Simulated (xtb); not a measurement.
# Property calculation, with input and output: Si₂H₃Cl₃ (charge +1)

System: Si₂H₃Cl₃, charge +1, multiplicity 2.
Method: GFN1-xTB, ALPB solvent toluene (xtb 6.7.1).

The geometry is that of the parent species in another charge or spin state. The geometry comes from this level: PBE0-D4/def2-TZVP.

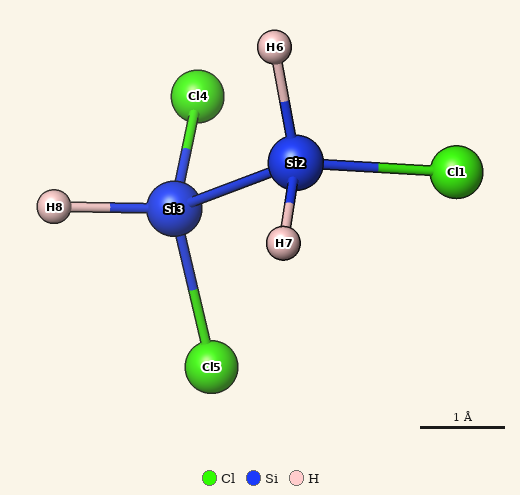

*The input geometry (ball-and-stick view, seen at a tilt; atoms are numbered from 1 in the order of the input).*

Bond lengths as drawn: Cl–Si 2.05 Å, H–Si 1.48 Å and Si–Si 2.34 Å.

**Input (coord)**
```
$coord
     -3.900016776003      0.599610099344      2.873328572493  cl
     -0.073510346248      0.562571467301      2.244805663443  si
      0.572964960987     -0.479234545205     -2.006700171740  si
     -0.957335254735     -3.969369724776     -2.670560959321  cl
     -1.194495883376      2.164114357921     -4.209175969991  cl
      1.105678755519     -1.349453425595      3.922315544273  h
      0.965839022296      3.104442077535      2.809455829481  h
      3.263557017229     -0.567862700450     -2.774306923563  h
$end
```

**File input.inp**
```
$chrg 1
$spin 1
$end
```

Launch command:
```bash
xtb coord -I input.inp --lmo --alpb toluene --gfn1 > run.log
```

**The program's output**
```
* xtb version 6.7.1
   ID    Z sym.   atoms
    1   17 cl     1, 4, 5
    2   14 si     2, 3
    3    1 h      6-8

           -------------------------------------------------
          |                Calculation Setup                |
           -------------------------------------------------

          program call               : xtb coord -I input.inp --lmo --alpb toluene --gfn1
          coordinate file            : coord
          omp threads                :                     1

########################################################################
[WARNING] Please study the warnings concerning your input carefully
-1- prog_main_parseArguments: The use of '--gfn1' is discouraged, please use '--gfn 1' next time
########################################################################

           -------------------------------------------------
          |                 G F N 1 - x T B                 |
           -------------------------------------------------

      * Hamiltonian:
        H0-scaling (s, p, d)           1.850000    2.250000    2.000000
        zeta-weighting                 0.000000
      * Dispersion:
        s8                             2.400000
        a1                             0.630000
        a2                             5.000000
        s9                             0.000000
      * Repulsion:
        kExp                           1.500000
        rExp                           1.000000
      * Coulomb:
        alpha                          2.000000
        third order                    atomic
        anisotropic                    false
      * Halogen bond correction:
        rad-scale                      1.300000
        damping                        0.440000

      * Solvation model:               ALPB
        Solvent                        toluene
        Parameter file                 internal GFN1-xTB/ALPB
        Dielectric constant                2.3741E+00
        Reference state                gsolv [1 M gas/solution]
        Free energy shift                  3.5550E-03 Eh       2.2308E+00 kcal/mol
        Temperature                        2.9815E+02 K
        Density                            8.6700E-01 kg/L
        Solvent mass                       9.2140E+01 g/mol
        Interaction kernel             P16
        Born radius scaling (c1)           1.4996E+00
        Born radii integrator          GBOBC
        Born offset                        0.0000E+00 a0       0.0000E+00 AA
        H-bond correction              false
        Ion screening                  false
        Surface tension                    1.0000E-05 Eh       1.5569E+01 dyn/cm
        Grid points                               230 per atom

          ...................................................
          :                      SETUP                      :
          :.................................................:
          :  # basis functions                  56          :
          :  # atomic orbitals                  51          :
          :  # shells                           21          :
          :  # electrons                        31          :
          :  # halogen bonds                     0          :
          :  max. iterations                   250          :
          :  Hamiltonian                  GFN1-xTB          :
          :  restarted?                      false          :
          :  GBSA solvation                   true          :
          :  PC potential                    false          :
          :  electronic temp.          300.0000000     K    :
          :  accuracy                    1.0000000          :
          :  -> integral cutoff          0.2500000E+02      :
          :  -> integral neglect         0.1000000E-07      :
          :  -> SCF convergence          0.1000000E-05 Eh   :
          :  -> wf. convergence          0.2000000E-04 e    :
          :  Broyden damping             0.4000000          :
          :  net charge                          1          :
          :  unpaired electrons                  1          :
          ...................................................

 iter      E             dE          RMSdq      gap      omega  full diag
   1    -17.8984447 -0.178984E+02  0.680E+00    4.32       0.0  T
   2    -17.9177019 -0.192572E-01  0.370E+00    4.35       1.0  T
   3    -17.9123842  0.531765E-02  0.118E+00    4.17       1.0  T
   4    -17.9222127 -0.982842E-02  0.304E-01    4.28       1.0  T
   5    -17.9223419 -0.129271E-03  0.104E-01    4.30       1.0  T
   6    -17.9224628 -0.120889E-03  0.382E-02    4.29       1.0  T
   7    -17.9224631 -0.314389E-06  0.138E-02    4.29       2.6  T
   8    -17.9224648 -0.166738E-05  0.224E-03    4.29      15.8  T
   9    -17.9224648 -0.551559E-07  0.378E-04    4.29      93.4  T
  10    -17.9224648 -0.140923E-08  0.333E-05    4.29    1060.6  T
  11    -17.9224648  0.219913E-11  0.285E-05    4.29    1239.2  T

   *** convergence criteria satisfied after 11 iterations ***

         #    Occupation            Energy/Eh            Energy/eV
      -------------------------------------------------------------
         1        2.0000           -1.0102480             -27.4902
       ...           ...                  ...                  ...
        10        2.0000           -0.5639520             -15.3459
        11        2.0000           -0.5578935             -15.1811
        12        2.0000           -0.5553948             -15.1131
        13        2.0000           -0.5444785             -14.8160
        14        2.0000           -0.5429624             -14.7748
        15        2.0000           -0.5390574             -14.6685
        16        1.0000           -0.4852076             -13.2032 (HOMO)
        17                         -0.3275128              -8.9121 (LUMO)
        18                         -0.3129382              -8.5155
        19                         -0.2631285              -7.1601
        20                         -0.2389239              -6.5014
        21                         -0.2149289              -5.8485
       ...                                ...                  ...
        51                          1.3402485              36.4700
      -------------------------------------------------------------
                  HL-Gap            0.1576948 Eh            4.2911 eV
             Fermi-level           -0.4592412 Eh          -12.4966 eV

 localization/xTB-IFF output generation
 averaging CT terms over            1  occ. levels
 averaging CT terms over            1  virt. levels
 dipole moment (au) with gauge at origin
     X       Y       Z
   0.7562   0.0685   0.1532  total (Debye):    1.969
cpu  time for init local
 initialization of trafo matrix to unity
iteration     50  convergence  0.39898713D-02
iteration    100  convergence  0.51845023D-04
iteration    150  convergence  0.27933015D-05

 converged in    168 iterations, threshold :   0.99948142D-06
 lmo centers(Z=2) and atoms on file <lmocent.coord>
 LMO Fii/eV  ncent    charge center   contributions...
    1 LP    -18.88   1.13  -0.34633   3.80384  -3.70381    5  Cl:  0.94
    2 LP    -18.87   1.13   0.00094  -5.11117  -1.46951    4  Cl:  0.94
    3 LP    -18.80   1.17  -4.07915  -1.26428   2.39706    1  Cl:  0.92    2  Si:  0.08
    4 LP    -18.80   1.17  -4.17926   2.01631   1.58898    1  Cl:  0.92    2  Si:  0.08
    5 LP    -18.67   1.18  -3.47926   1.08218   4.78021    1  Cl:  0.92    2  Si:  0.08
    6 LP    -18.59   1.16  -2.76214  -3.28377  -2.35156    4  Cl:  0.92    3  Si:  0.08
    7 LP    -18.58   1.17  -2.95039   1.57808  -3.57378    5  Cl:  0.92    3  Si:  0.08
    8 LP    -18.35   1.19  -0.22952  -3.61896  -4.56682    4  Cl:  0.91    3  Si:  0.08
    9 LP    -18.35   1.19  -0.40592   1.01730  -5.72956    5  Cl:  0.91    3  Si:  0.08
   10 sigma -17.92   1.64  -2.89077   0.57706   2.65675    1  Cl:  0.73    2  Si:  0.26
   11 sigma -17.86   1.64  -0.53673  -3.08100  -2.36429    4  Cl:  0.74    3  Si:  0.26
   12 sigma -17.86   1.64  -0.71603   1.55831  -3.52806    5  Cl:  0.74    3  Si:  0.26
   13 sigma -16.20   2.01   0.77260   2.60677   2.70181    7  H :  0.53    2  Si:  0.46
   14 sigma -16.20   2.01   0.88499  -0.97309   3.59626    6  H :  0.53    2  Si:  0.46
   15 sigma -16.20   2.02   2.74121  -0.54739  -2.61235    8  H :  0.53    3  Si:  0.46
   16 sigma -15.54   2.01   0.29363   0.03639   0.09217    3  Si:  0.50    2  Si:  0.49
 files:
 coordprot.0/xtbscreen.xyz/xtblmoinfo/lmocent.coord
 with protonation site input, xtbdock and
 LMO center info written

 SCC (total)                   0 d,  0 h,  0 min,  0.016 sec
 SCC setup                      ...        0 min,  0.000 sec (  0.999%)
 Dispersion                     ...        0 min,  0.000 sec (  0.131%)
 classical contributions        ...        0 min,  0.000 sec (  0.038%)
 integral evaluation            ...        0 min,  0.002 sec ( 14.477%)
 iterations                     ...        0 min,  0.004 sec ( 24.155%)
 molecular gradient             ...        0 min,  0.004 sec ( 23.377%)
 printout                       ...        0 min,  0.006 sec ( 36.751%)

         :::::::::::::::::::::::::::::::::::::::::::::::::::::
         ::                     SUMMARY                     ::
         :::::::::::::::::::::::::::::::::::::::::::::::::::::
         :: total energy             -17.860946800057 Eh    ::
         :: w/o Gsasa/hb/shift       -17.854685010849 Eh    ::
         :: gradient norm              0.075530321994 Eh/a0 ::
         :: HOMO-LUMO gap              4.291093923073 eV    ::
         ::.................................................::
         :: SCC energy               -17.922464849479 Eh    ::
         :: -> electrostatic           0.081962244602 Eh    ::
         :: -> Gsolv                  -0.050095828861 Eh    ::
         ::    -> Gelec               -0.043834039653 Eh    ::
         ::    -> Gsasa               -0.009816769302 Eh    ::
         ::    -> Ghb                  0.000000000000 Eh    ::
         ::    -> Gshift               0.003554980094 Eh    ::
         :: repulsion energy           0.066127199843 Eh    ::
         :: dispersion energy         -0.004609150421 Eh    ::
         :: halogen bond corr.         0.000000000000 Eh    ::
         :: add. restraining           0.000000000000 Eh    ::
         :: total charge               1.000000000000 e     ::
         :::::::::::::::::::::::::::::::::::::::::::::::::::::

           -------------------------------------------------
          |                Property Printout                |
           -------------------------------------------------

    * Orbital Energies and Occupations

         #    Occupation            Energy/Eh            Energy/eV
      -------------------------------------------------------------
         1        2.0000           -1.0102480             -27.4902
       ...           ...                  ...                  ...
         4        2.0000           -0.7256200             -19.7451
         5        2.0000           -0.6745836             -18.3564
         6        2.0000           -0.5776852             -15.7196
         7        2.0000           -0.5727336             -15.5849
         8        2.0000           -0.5703284             -15.5194
         9        2.0000           -0.5683496             -15.4656
        10        2.0000           -0.5639520             -15.3459
        11        2.0000           -0.5578935             -15.1811
        12        2.0000           -0.5553948             -15.1131
        13        2.0000           -0.5444785             -14.8160
        14        2.0000           -0.5429624             -14.7748
        15        2.0000           -0.5390574             -14.6685
        16        1.0000           -0.4852076             -13.2032 (HOMO)
        17                         -0.3275128              -8.9121 (LUMO)
        18                         -0.3129382              -8.5155
        19                         -0.2631285              -7.1601
        20                         -0.2389239              -6.5014
        21                         -0.2149289              -5.8485
        22                         -0.2021484              -5.5007
        23                         -0.1778923              -4.8407
        24                         -0.1664233              -4.5286
        25                         -0.1600180              -4.3543
        26                         -0.1442531              -3.9253
        27                         -0.1437848              -3.9126
       ...                                ...                  ...
        51                          1.3402485              36.4700
      -------------------------------------------------------------
                  HL-Gap            0.1576948 Eh            4.2911 eV
             Fermi-level           -0.4592412 Eh          -12.4966 eV

  Mulliken/CM5 charges         n(s)   n(p)   n(d)
     1      0.05286  0.09489   1.885  5.071 -0.009
     2      0.42486  0.21922   1.308  1.499  0.769
     3      0.42496  0.25416   1.221  1.367  0.987
     4      0.03610  0.07949   1.886  5.088 -0.010
     5      0.03605  0.07945   1.886  5.088 -0.010
     6     -0.00078  0.08132   1.001  0.000  0.000
     7     -0.00071  0.08138   1.001  0.000  0.000
     8      0.02665  0.11009   0.973  0.000  0.000

Wiberg/Mayer (AO) data.
largest (>0.10) Wiberg bond orders for each atom

 ---------------------------------------------------------------------------
     #   Z sym  total        # sym  WBO       # sym  WBO       # sym  WBO
 ---------------------------------------------------------------------------
     1  17      1.699 --     2      1.575
     2  14      4.136 --     1      1.575     6      0.866     7      0.866
                             3      0.642
     3  14      4.582 --     5      1.487     4      1.486     8      0.835
                             2      0.642
     4  17      1.654 --     3      1.486
     5  17      1.654 --     3      1.487
     6   1      0.991 --     2      0.866
     7   1      0.991 --     2      0.866
     8   1      0.986 --     3      0.835
 ---------------------------------------------------------------------------

Topologies differ in total number of bonds
Writing topology from bond orders to xtbtopo.mol

 dipole moment from electron density (au)
     X       Y       Z
   0.7562   0.0685   0.1532  total (Debye):    1.969

           -------------------------------------------------
          | TOTAL ENERGY              -17.860946800057 Eh   |
          | GRADIENT NORM               0.075530321994 Eh/α |
          | HOMO-LUMO GAP               4.291093923073 eV   |
           -------------------------------------------------

------------------------------------------------------------------------
------------------------------------------------------------------------
 total:
 *  cpu-time:     0 d,  0 h,  0 min,  0.022 sec
 * ratio c/w:     1.000 speedup
 SCF:
 *  cpu-time:     0 d,  0 h,  0 min,  0.016 sec
 * ratio c/w:     1.000 speedup
```

**File xtblmoinfo**
```
8
17       -3.9000167760        0.5996100993        2.8733285725  0.5285433155E-01
14       -0.0735103462        0.5625714673        2.2448056634  0.4248698343E+00
14        0.5729649610       -0.4792345452       -2.0067001717  0.4249568612E+00
17       -0.9573352547       -3.9693697248       -2.6705609593  0.3610485306E-01
17       -1.1944958834        2.1641143579       -4.2091759700  0.3605380032E-01
 1        1.1056787555       -1.3494534256        3.9223155443 -0.7761384448E-03
 1        0.9658390223        3.1044420775        2.8094558295 -0.7136236589E-03
 1        3.2635570172       -0.5678627004       -2.7743069236  0.2665008169E-01
   16    0.77460692   -0.32751275   -0.48520755  -17.92246485
 2       -0.9294438958        2.6765277386       -4.0512480736
 2       -0.6578737497       -4.3261814117       -2.2952327728
 2       -3.9559960365        0.0171455573        2.7244949341
 2       -3.9872789383        1.0423290730        2.4719688892
 2       -3.7685301304        0.7504134774        3.4692299366
 2       -1.5213375092       -3.7551209927       -2.5708746910
 2       -1.7432112694        1.9809782505       -4.0106153488
 2       -0.7298935652       -3.8598654270       -3.2631428242
 2       -0.9480673075        1.8057359457       -4.6842975616
 1       -2.8907749653        0.5770617127        2.6567521095
 1       -0.5367304683       -3.0809960365       -2.3642928600
 1       -0.7160273790        1.5583109856       -3.5280568600
 1        0.7726037502        2.6067728996        2.7018089294
 1        0.8849897385       -0.9730904698        3.5962576866
 1        2.7412137985       -0.5473915339       -2.6123492718
 1        0.2936330140        0.0363898575        0.0921653509
  0.044486  0.324852  0.304273  0.064524  0.064435  0.053036  0.053135  0.091258
  0.084615  0.489292  0.371506  0.023954  0.024281  0.000428  0.000452  0.005473
```

**Standard error**
```
normal termination of xtb
```

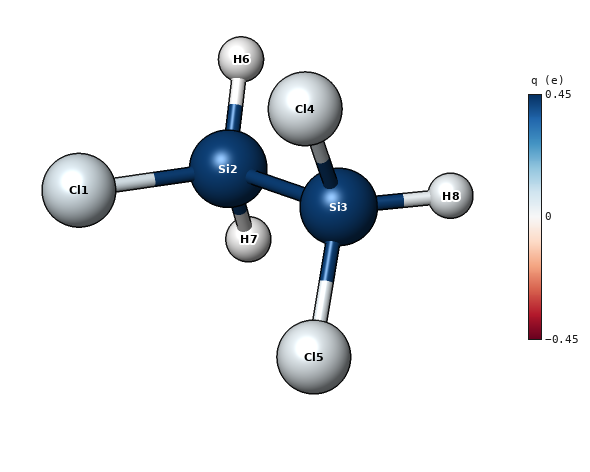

*Mulliken charges, as the colour of each atom (ball-and-stick view, seen at an oblique angle; atoms are numbered from 1 in the order of the input).*

By element: Cl +0.04 to +0.05, Si +0.42 and H 0.00 to +0.03 e.

**Summary**

| quantity | value |
| --- | --- |
| outcome | converged |
| electrons treated | 31 |
| total energy | −17.860947 hartree |
| dispersion energy | −0.004609 hartree |
| solvation energy | −0.050096 hartree |
| basis functions | 56 |
| hardware | 1 thread of Arm Neoverse V2, 24 GiB of memory available, shared host |
| peak memory | 0.075 GiB |
